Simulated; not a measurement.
# Layer-resolved density of states of Si/Nb(100)

The density of states of Si/Nb(100), projected onto the atoms of each layer (RPBE, 5 × 5 k-points in the plane). Symbols along the top name the layers, the dashed line is the Fermi level. The brightest or darkest 1 % of values share one colour.

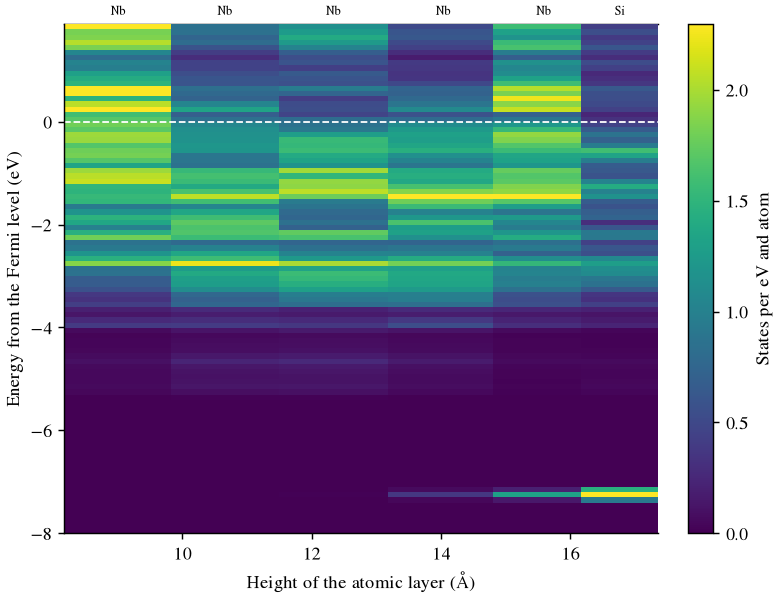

Within 1 eV of the Fermi level the Nb layer at 9.0 Å has the most states, 1.99 per eV and atom, and the Si layer at 16.8 Å (one atom a cell, where full layers have four) the fewest, 0.65. There is one Si atom to 43.6 Å² of surface. Si sits on the upper face alone, in hollows; whether it would rather sit elsewhere isn't told here. The lower face is bare. Only some of the empty bands were computed, so the map stops below the last of them and may lack states near its top.

Measured cost: 4.4 min on 4 threads of Arm Neoverse V1, shared host (relaxation of atoms and DOS, RPBE, Nb20Si, 21 atoms, k-mesh 5×5×1, cutoff 420 eV).
